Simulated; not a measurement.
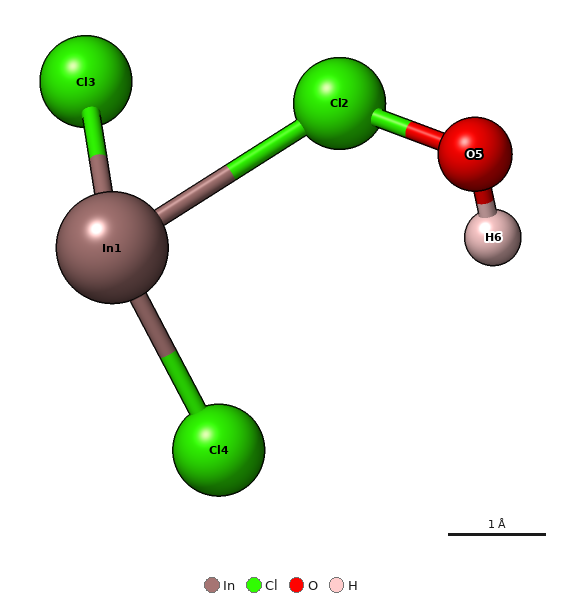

**Figure 1.** The structure as given in the input (ball-and-stick view, seen at a tilt; atoms are numbered from 1 in the order of the input). Sticks mark near contacts. Bond lengths as drawn: Cl–In 2.43 to 2.83 Å, Cl–O 1.75 Å and H–O 0.98 Å.

**Molecular dynamics of InHCl3O (part 1 of 4)**

The run: molecular dynamics of InHCl3O, multiplicity 2. Method and program: UKS PBE/def2-SVP.

It belongs to a series of runs on one base structure; here: dynamics from the highest image of the converged band. Figures and captions count atoms from 1; the log counts them from 0 in places.

**The input**
```yaml
crystal:
  periodic: [false, false, false]
  atoms:
    - { symbol: In, position_ang: [-0.494541, 0.652143, -0.047675] }
    - { symbol: Cl, position_ang: [0.907773, 0.119395, 2.353273] }
    - { symbol: Cl, position_ang: [1.871735, 0.078034, -0.443656] }
    - { symbol: Cl, position_ang: [-2.147643, -1.070368, 0.396239] }
    - { symbol: O, position_ang: [-0.049179, 0.111109, 3.81353] }
    - { symbol: H, position_ang: [-0.602545, -0.691412, 3.675391] }
magnetization:
  spin_polarized: true
  initial_magnetization: 1
basis:
  gaussian: { orbitals: def2-SVP }
hamiltonian:
  xc: pbe
md:
  timestep: 0.5
  n_steps: 200
  ensemble: nve
  temperature: 100.0
  initial_velocities: maxwell_boltzmann
  seed: 2447
```

Run on 4 threads of Arm Neoverse V1, 24 GiB of memory available, shared host.

Launched with:
```bash
dft run input.yaml --threads 4 --pin off --max-ram 5120MiB --backend cpu --events-out ev --progress --plain --runs-dir out
```

**What the program printed**
```
Engine: dft, aarch64-unknown-linux-gnu
Functional definition: PBE
  parameter kappa = 0.804
  parameter beta = 0.06672455060314922
  exchange = pbe_x(kappa = kappa, mu = beta*pi^2/3)
  correlation = pbe_c(beta = beta)
1102 factors; their error is unknown
mean field evaluation 1: about -44769.8739 eV, gradient 3.5e1 eV
mean field evaluation 2: about -44685.3856 eV, gradient 1.1e2 eV
mean field evaluation 4: about -44773.7941 eV, gradient 1.4e1 eV
mean field evaluation 8: about -44774.8986 eV, gradient 6.4e-1 eV
mean field evaluation 16: about -44774.8572 eV, gradient 7.1e-4 eV
mean field -44774.85715179 eV, -1645.4456508399 hartree, gradient 4.1e-5 eV, S^2 0.751752; 1 other end points of the search recorded, 0 dependent functions left out
the calculation of the forces begins
reference -44774.85719209 eV, -1645.4456523209 hartree; 41, 40 occupied and 58, 59 virtual orbitals, 1102 factors
md step     0: t =     0.00 fs  T =   100.0 K  F+E_penalty+E_count = -44774.85715179 eV  E_kin = 0.051704 eV  conserved = -44774.80544779 eV  (48 SCF iters)
these checks for a lower state are left out or cut short: starts, cluster_reference, orbital_swaps, neighbouring_geometries, increment
1102 factors; their error is unknown
mean field -44774.85714875 eV, -1645.4456507284 hartree, gradient 9.9e-6 eV, S^2 0.751754; 0 other end points of the search recorded, 0 dependent functions left out
the calculation of the forces begins
reference -44774.85718904 eV, -1645.4456522091 hartree; 41, 40 occupied and 58, 59 virtual orbitals, 1102 factors
md step     1: t =     0.50 fs  T =   100.0 K  F+E_penalty+E_count = -44774.85714875 eV  E_kin = 0.051701 eV  conserved = -44774.80544741 eV  (27 SCF iters)
[... from here on the SCF iterations and repeated set-up lines of each step are left out, up to the last step ...]
md step     2: t =     1.00 fs  T =    99.8 K  F+E_penalty+E_count = -44774.85705978 eV  E_kin = 0.051613 eV  conserved = -44774.80544637 eV  (27 SCF iters)
md step     3: t =     1.50 fs  T =    99.5 K  F+E_penalty+E_count = -44774.85690027 eV  E_kin = 0.051455 eV  conserved = -44774.80544514 eV  (26 SCF iters)
md step     4: t =     2.00 fs  T =    99.1 K  F+E_penalty+E_count = -44774.85668876 eV  E_kin = 0.051244 eV  conserved = -44774.80544426 eV  (26 SCF iters)
md step     5: t =     2.50 fs  T =    98.6 K  F+E_penalty+E_count = -44774.85643845 eV  E_kin = 0.050994 eV  conserved = -44774.80544403 eV  (26 SCF iters)
md step     6: t =     3.00 fs  T =    98.1 K  F+E_penalty+E_count = -44774.85615179 eV  E_kin = 0.050707 eV  conserved = -44774.80544461 eV  (26 SCF iters)
md step     7: t =     3.50 fs  T =    97.4 K  F+E_penalty+E_count = -44774.85581995 eV  E_kin = 0.050374 eV  conserved = -44774.80544563 eV  (26 SCF iters)
md step     8: t =     4.00 fs  T =    96.7 K  F+E_penalty+E_count = -44774.85542826 eV  E_kin = 0.049982 eV  conserved = -44774.80544641 eV  (27 SCF iters)
md step     9: t =     4.50 fs  T =    95.8 K  F+E_penalty+E_count = -44774.85496496 eV  E_kin = 0.049518 eV  conserved = -44774.80544657 eV  (26 SCF iters)
md step    10: t =     5.00 fs  T =    94.7 K  F+E_penalty+E_count = -44774.85442810 eV  E_kin = 0.048982 eV  conserved = -44774.80544591 eV  (26 SCF iters)
md step    11: t =     5.50 fs  T =    93.6 K  F+E_penalty+E_count = -44774.85382867 eV  E_kin = 0.048384 eV  conserved = -44774.80544458 eV  (26 SCF iters)
md step    12: t =     6.00 fs  T =    92.3 K  F+E_penalty+E_count = -44774.85318782 eV  E_kin = 0.047745 eV  conserved = -44774.80544305 eV  (26 SCF iters)
md step    13: t =     6.50 fs  T =    91.1 K  F+E_penalty+E_count = -44774.85252979 eV  E_kin = 0.047088 eV  conserved = -44774.80544185 eV  (26 SCF iters)
md step    14: t =     7.00 fs  T =    89.8 K  F+E_penalty+E_count = -44774.85187357 eV  E_kin = 0.046432 eV  conserved = -44774.80544136 eV  (26 SCF iters)
md step    15: t =     7.50 fs  T =    88.6 K  F+E_penalty+E_count = -44774.85122682 eV  E_kin = 0.045785 eV  conserved = -44774.80544166 eV  (26 SCF iters)
md step    16: t =     8.00 fs  T =    87.3 K  F+E_penalty+E_count = -44774.85058467 eV  E_kin = 0.045142 eV  conserved = -44774.80544250 eV  (26 SCF iters)
md step    17: t =     8.50 fs  T =    86.0 K  F+E_penalty+E_count = -44774.84993381 eV  E_kin = 0.044490 eV  conserved = -44774.80544339 eV  (26 SCF iters)
md step    18: t =     9.00 fs  T =    84.7 K  F+E_penalty+E_count = -44774.84926004 eV  E_kin = 0.043816 eV  conserved = -44774.80544382 eV  (26 SCF iters)
md step    19: t =     9.50 fs  T =    83.4 K  F+E_penalty+E_count = -44774.84855623 eV  E_kin = 0.043113 eV  conserved = -44774.80544349 eV  (26 SCF iters)
md step    20: t =    10.00 fs  T =    82.0 K  F+E_penalty+E_count = -44774.84782699 eV  E_kin = 0.042385 eV  conserved = -44774.80544247 eV  (27 SCF iters)
md step    21: t =    10.50 fs  T =    80.5 K  F+E_penalty+E_count = -44774.84708789 eV  E_kin = 0.041647 eV  conserved = -44774.80544112 eV  (26 SCF iters)
md step    22: t =    11.00 fs  T =    79.1 K  F+E_penalty+E_count = -44774.84635958 eV  E_kin = 0.040920 eV  conserved = -44774.80543999 eV  (26 SCF iters)
md step    23: t =    11.50 fs  T =    77.8 K  F+E_penalty+E_count = -44774.84565921 eV  E_kin = 0.040220 eV  conserved = -44774.80543955 eV  (26 SCF iters)
md step    24: t =    12.00 fs  T =    76.5 K  F+E_penalty+E_count = -44774.84499330 eV  E_kin = 0.039553 eV  conserved = -44774.80543998 eV  (26 SCF iters)
md step    25: t =    12.50 fs  T =    75.3 K  F+E_penalty+E_count = -44774.84435526 eV  E_kin = 0.038914 eV  conserved = -44774.80544103 eV  (26 SCF iters)
md step    26: t =    13.00 fs  T =    74.1 K  F+E_penalty+E_count = -44774.84372902 eV  E_kin = 0.038287 eV  conserved = -44774.80544220 eV  (26 SCF iters)
md step    27: t =    13.50 fs  T =    72.8 K  F+E_penalty+E_count = -44774.84309688 eV  E_kin = 0.037654 eV  conserved = -44774.80544293 eV  (26 SCF iters)
md step    28: t =    14.00 fs  T =    71.6 K  F+E_penalty+E_count = -44774.84244795 eV  E_kin = 0.037005 eV  conserved = -44774.80544291 eV  (26 SCF iters)
md step    29: t =    14.50 fs  T =    70.3 K  F+E_penalty+E_count = -44774.84178334 eV  E_kin = 0.036341 eV  conserved = -44774.80544211 eV  (26 SCF iters)
md step    30: t =    15.00 fs  T =    69.0 K  F+E_penalty+E_count = -44774.84111598 eV  E_kin = 0.035675 eV  conserved = -44774.80544090 eV  (26 SCF iters)
md step    31: t =    15.50 fs  T =    67.7 K  F+E_penalty+E_count = -44774.84046512 eV  E_kin = 0.035025 eV  conserved = -44774.80543980 eV  (26 SCF iters)
md step    32: t =    16.00 fs  T =    66.5 K  F+E_penalty+E_count = -44774.83984817 eV  E_kin = 0.034409 eV  conserved = -44774.80543927 eV  (26 SCF iters)
md step    33: t =    16.50 fs  T =    65.4 K  F+E_penalty+E_count = -44774.83927341 eV  E_kin = 0.033834 eV  conserved = -44774.80543953 eV  (26 SCF iters)
md step    34: t =    17.00 fs  T =    64.4 K  F+E_penalty+E_count = -44774.83873675 eV  E_kin = 0.033296 eV  conserved = -44774.80544044 eV  (26 SCF iters)
md step    35: t =    17.50 fs  T =    63.4 K  F+E_penalty+E_count = -44774.83822374 eV  E_kin = 0.032782 eV  conserved = -44774.80544159 eV  (63 SCF iters)
md step    36: t =    18.00 fs  T =    62.4 K  F+E_penalty+E_count = -44774.83771615 eV  E_kin = 0.032274 eV  conserved = -44774.80544245 eV  (27 SCF iters)
md step    37: t =    18.50 fs  T =    61.4 K  F+E_penalty+E_count = -44774.83720023 eV  E_kin = 0.031758 eV  conserved = -44774.80544261 eV  (26 SCF iters)
md step    38: t =    19.00 fs  T =    60.4 K  F+E_penalty+E_count = -44774.83667313 eV  E_kin = 0.031231 eV  conserved = -44774.80544196 eV  (26 SCF iters)
md step    39: t =    19.50 fs  T =    59.4 K  F+E_penalty+E_count = -44774.83614462 eV  E_kin = 0.030704 eV  conserved = -44774.80544084 eV  (26 SCF iters)
md step    40: t =    20.00 fs  T =    58.4 K  F+E_penalty+E_count = -44774.83563270 eV  E_kin = 0.030193 eV  conserved = -44774.80543962 eV  (26 SCF iters)
md step    41: t =    20.50 fs  T =    57.5 K  F+E_penalty+E_count = -44774.83515614 eV  E_kin = 0.029717 eV  conserved = -44774.80543892 eV  (26 SCF iters)
md step    42: t =    21.00 fs  T =    56.6 K  F+E_penalty+E_count = -44774.83472567 eV  E_kin = 0.029287 eV  conserved = -44774.80543907 eV  (26 SCF iters)
md step    43: t =    21.50 fs  T =    55.9 K  F+E_penalty+E_count = -44774.83433921 eV  E_kin = 0.028899 eV  conserved = -44774.80543997 eV  (26 SCF iters)
md step    44: t =    22.00 fs  T =    55.2 K  F+E_penalty+E_count = -44774.83398278 eV  E_kin = 0.028542 eV  conserved = -44774.80544126 eV  (27 SCF iters)
md step    45: t =    22.50 fs  T =    54.5 K  F+E_penalty+E_count = -44774.83363668 eV  E_kin = 0.028194 eV  conserved = -44774.80544235 eV  (26 SCF iters)
md step    46: t =    23.00 fs  T =    53.8 K  F+E_penalty+E_count = -44774.83328412 eV  E_kin = 0.027841 eV  conserved = -44774.80544281 eV  (26 SCF iters)
md step    47: t =    23.50 fs  T =    53.1 K  F+E_penalty+E_count = -44774.83291801 eV  E_kin = 0.027476 eV  conserved = -44774.80544240 eV  (26 SCF iters)
md step    48: t =    24.00 fs  T =    52.4 K  F+E_penalty+E_count = -44774.83254358 eV  E_kin = 0.027102 eV  conserved = -44774.80544153 eV  (27 SCF iters)
md step    49: t =    24.50 fs  T =    51.7 K  F+E_penalty+E_count = -44774.83217437 eV  E_kin = 0.026734 eV  conserved = -44774.80544059 eV  (24 SCF iters)
md step    50: t =    25.00 fs  T =    51.0 K  F+E_penalty+E_count = -44774.83182539 eV  E_kin = 0.026385 eV  conserved = -44774.80544008 eV  (24 SCF iters)
md step    51: t =    25.50 fs  T =    50.4 K  F+E_penalty+E_count = -44774.83150509 eV  E_kin = 0.026065 eV  conserved = -44774.80544032 eV  (24 SCF iters)
md step    52: t =    26.00 fs  T =    49.8 K  F+E_penalty+E_count = -44774.83121028 eV  E_kin = 0.025769 eV  conserved = -44774.80544130 eV  (24 SCF iters)
md step    53: t =    26.50 fs  T =    49.3 K  F+E_penalty+E_count = -44774.83092610 eV  E_kin = 0.025483 eV  conserved = -44774.80544271 eV  (24 SCF iters)
md step    54: t =    27.00 fs  T =    48.7 K  F+E_penalty+E_count = -44774.83063105 eV  E_kin = 0.025187 eV  conserved = -44774.80544403 eV  (24 SCF iters)
md step    55: t =    27.50 fs  T =    48.1 K  F+E_penalty+E_count = -44774.83030506 eV  E_kin = 0.024860 eV  conserved = -44774.80544476 eV  (24 SCF iters)
md step    56: t =    28.00 fs  T =    47.4 K  F+E_penalty+E_count = -44774.82993731 eV  E_kin = 0.024493 eV  conserved = -44774.80544472 eV  (24 SCF iters)
md step    57: t =    28.50 fs  T =    46.6 K  F+E_penalty+E_count = -44774.82952987 eV  E_kin = 0.024086 eV  conserved = -44774.80544388 eV  (24 SCF iters)
md step    58: t =    29.00 fs  T =    45.7 K  F+E_penalty+E_count = -44774.82909645 eV  E_kin = 0.023654 eV  conserved = -44774.80544273 eV  (23 SCF iters)
md step    59: t =    29.50 fs  T =    44.9 K  F+E_penalty+E_count = -44774.82865552 eV  E_kin = 0.023214 eV  conserved = -44774.80544186 eV  (25 SCF iters)
md step    60: t =    30.00 fs  T =    44.1 K  F+E_penalty+E_count = -44774.82822159 eV  E_kin = 0.022780 eV  conserved = -44774.80544163 eV  (25 SCF iters)
md step    61: t =    30.50 fs  T =    43.2 K  F+E_penalty+E_count = -44774.82779881 eV  E_kin = 0.022357 eV  conserved = -44774.80544216 eV  (24 SCF iters)
md step    62: t =    31.00 fs  T =    42.4 K  F+E_penalty+E_count = -44774.82737937 eV  E_kin = 0.021936 eV  conserved = -44774.80544319 eV  (24 SCF iters)
md step    63: t =    31.50 fs  T =    41.6 K  F+E_penalty+E_count = -44774.82694793 eV  E_kin = 0.021504 eV  conserved = -44774.80544418 eV  (23 SCF iters)
md step    64: t =    32.00 fs  T =    40.7 K  F+E_penalty+E_count = -44774.82648974 eV  E_kin = 0.021045 eV  conserved = -44774.80544460 eV  (23 SCF iters)
md step    65: t =    32.50 fs  T =    39.8 K  F+E_penalty+E_count = -44774.82599874 eV  E_kin = 0.020555 eV  conserved = -44774.80544420 eV  (24 SCF iters)
md step    66: t =    33.00 fs  T =    38.8 K  F+E_penalty+E_count = -44774.82548175 eV  E_kin = 0.020039 eV  conserved = -44774.80544305 eV  (23 SCF iters)
md step    67: t =    33.50 fs  T =    37.7 K  F+E_penalty+E_count = -44774.82495711 eV  E_kin = 0.019516 eV  conserved = -44774.80544157 eV  (24 SCF iters)
md step    68: t =    34.00 fs  T =    36.8 K  F+E_penalty+E_count = -44774.82444833 eV  E_kin = 0.019008 eV  conserved = -44774.80544030 eV  (23 SCF iters)
md step    69: t =    34.50 fs  T =    35.9 K  F+E_penalty+E_count = -44774.82397572 eV  E_kin = 0.018536 eV  conserved = -44774.80543967 eV  (24 SCF iters)
md step    70: t =    35.00 fs  T =    35.0 K  F+E_penalty+E_count = -44774.82354952 eV  E_kin = 0.018110 eV  conserved = -44774.80543984 eV  (23 SCF iters)
md step    71: t =    35.50 fs  T =    34.3 K  F+E_penalty+E_count = -44774.82316746 eV  E_kin = 0.017727 eV  conserved = -44774.80544062 eV  (23 SCF iters)
md step    72: t =    36.00 fs  T =    33.6 K  F+E_penalty+E_count = -44774.82281769 eV  E_kin = 0.017376 eV  conserved = -44774.80544157 eV  (23 SCF iters)
md step    73: t =    36.50 fs  T =    33.0 K  F+E_penalty+E_count = -44774.82248573 eV  E_kin = 0.017044 eV  conserved = -44774.80544209 eV  (24 SCF iters)
md step    74: t =    37.00 fs  T =    32.3 K  F+E_penalty+E_count = -44774.82216291 eV  E_kin = 0.016721 eV  conserved = -44774.80544198 eV  (24 SCF iters)
md step    75: t =    37.50 fs  T =    31.7 K  F+E_penalty+E_count = -44774.82185132 eV  E_kin = 0.016410 eV  conserved = -44774.80544112 eV  (23 SCF iters)
md step    76: t =    38.00 fs  T =    31.2 K  F+E_penalty+E_count = -44774.82156463 eV  E_kin = 0.016125 eV  conserved = -44774.80543984 eV  (24 SCF iters)
md step    77: t =    38.50 fs  T =    30.7 K  F+E_penalty+E_count = -44774.82132279 eV  E_kin = 0.015884 eV  conserved = -44774.80543871 eV  (24 SCF iters)
md step    78: t =    39.00 fs  T =    30.4 K  F+E_penalty+E_count = -44774.82114361 eV  E_kin = 0.015705 eV  conserved = -44774.80543821 eV  (24 SCF iters)
md step    79: t =    39.50 fs  T =    30.2 K  F+E_penalty+E_count = -44774.82103488 eV  E_kin = 0.015596 eV  conserved = -44774.80543859 eV  (23 SCF iters)
md step    80: t =    40.00 fs  T =    30.1 K  F+E_penalty+E_count = -44774.82099081 eV  E_kin = 0.015551 eV  conserved = -44774.80543969 eV  (24 SCF iters)
md step    81: t =    40.50 fs  T =    30.1 K  F+E_penalty+E_count = -44774.82099455 eV  E_kin = 0.015554 eV  conserved = -44774.80544104 eV  (23 SCF iters)
md step    82: t =    41.00 fs  T =    30.1 K  F+E_penalty+E_count = -44774.82102551 eV  E_kin = 0.015583 eV  conserved = -44774.80544204 eV  (23 SCF iters)
md step    83: t =    41.50 fs  T =    30.2 K  F+E_penalty+E_count = -44774.82106828 eV  E_kin = 0.015626 eV  conserved = -44774.80544232 eV  (24 SCF iters)
md step    84: t =    42.00 fs  T =    30.3 K  F+E_penalty+E_count = -44774.82111881 eV  E_kin = 0.015677 eV  conserved = -44774.80544180 eV  (24 SCF iters)
md step    85: t =    42.50 fs  T =    30.5 K  F+E_penalty+E_count = -44774.82118538 eV  E_kin = 0.015745 eV  conserved = -44774.80544078 eV  (24 SCF iters)
md step    86: t =    43.00 fs  T =    30.6 K  F+E_penalty+E_count = -44774.82128400 eV  E_kin = 0.015844 eV  conserved = -44774.80543978 eV  (24 SCF iters)
md step    87: t =    43.50 fs  T =    30.9 K  F+E_penalty+E_count = -44774.82143042 eV  E_kin = 0.015991 eV  conserved = -44774.80543930 eV  (61 SCF iters)
md step    88: t =    44.00 fs  T =    31.3 K  F+E_penalty+E_count = -44774.82163236 eV  E_kin = 0.016193 eV  conserved = -44774.80543958 eV  (24 SCF iters)
md step    89: t =    44.50 fs  T =    31.8 K  F+E_penalty+E_count = -44774.82188538 eV  E_kin = 0.016445 eV  conserved = -44774.80544058 eV  (24 SCF iters)
md step    90: t =    45.00 fs  T =    32.4 K  F+E_penalty+E_count = -44774.82217390 eV  E_kin = 0.016732 eV  conserved = -44774.80544192 eV  (24 SCF iters)
md step    91: t =    45.50 fs  T =    32.9 K  F+E_penalty+E_count = -44774.82247719 eV  E_kin = 0.017034 eV  conserved = -44774.80544305 eV  (24 SCF iters)
md step    92: t =    46.00 fs  T =    33.5 K  F+E_penalty+E_count = -44774.82277768 eV  E_kin = 0.017334 eV  conserved = -44774.80544351 eV  (24 SCF iters)
md step    93: t =    46.50 fs  T =    34.1 K  F+E_penalty+E_count = -44774.82306802 eV  E_kin = 0.017625 eV  conserved = -44774.80544317 eV  (24 SCF iters)
md step    94: t =    47.00 fs  T =    34.6 K  F+E_penalty+E_count = -44774.82335354 eV  E_kin = 0.017911 eV  conserved = -44774.80544222 eV  (24 SCF iters)
md step    95: t =    47.50 fs  T =    35.2 K  F+E_penalty+E_count = -44774.82364912 eV  E_kin = 0.018208 eV  conserved = -44774.80544115 eV  (24 SCF iters)
md step    96: t =    48.00 fs  T =    35.8 K  F+E_penalty+E_count = -44774.82397145 eV  E_kin = 0.018531 eV  conserved = -44774.80544053 eV  (24 SCF iters)
md step    97: t =    48.50 fs  T =    36.5 K  F+E_penalty+E_count = -44774.82433037 eV  E_kin = 0.018890 eV  conserved = -44774.80544074 eV  (24 SCF iters)
md step    98: t =    49.00 fs  T =    37.3 K  F+E_penalty+E_count = -44774.82472307 eV  E_kin = 0.019281 eV  conserved = -44774.80544176 eV  (24 SCF iters)
md step    99: t =    49.50 fs  T =    38.1 K  F+E_penalty+E_count = -44774.82513420 eV  E_kin = 0.019691 eV  conserved = -44774.80544320 eV  (27 SCF iters)
md step   100: t =    50.00 fs  T =    38.9 K  F+E_penalty+E_count = -44774.82554161 eV  E_kin = 0.020097 eV  conserved = -44774.80544451 eV  (27 SCF iters)
md step   101: t =    50.50 fs  T =    39.6 K  F+E_penalty+E_count = -44774.82592498 eV  E_kin = 0.020480 eV  conserved = -44774.80544521 eV  (26 SCF iters)
md step   102: t =    51.00 fs  T =    40.3 K  F+E_penalty+E_count = -44774.82627353 eV  E_kin = 0.020828 eV  conserved = -44774.80544509 eV  (27 SCF iters)
md step   103: t =    51.50 fs  T =    40.9 K  F+E_penalty+E_count = -44774.82658909 eV  E_kin = 0.021145 eV  conserved = -44774.80544433 eV  (27 SCF iters)
md step   104: t =    52.00 fs  T =    41.5 K  F+E_penalty+E_count = -44774.82688344 eV  E_kin = 0.021440 eV  conserved = -44774.80544332 eV  (26 SCF iters)
```

Run time: the PBE/def2-SVP dynamics run behind this (6 atoms in its input) took 5.3 min (wall time) on 4 threads of Arm Neoverse V1. The machine was shared, so the time is rough. The program was a development build.
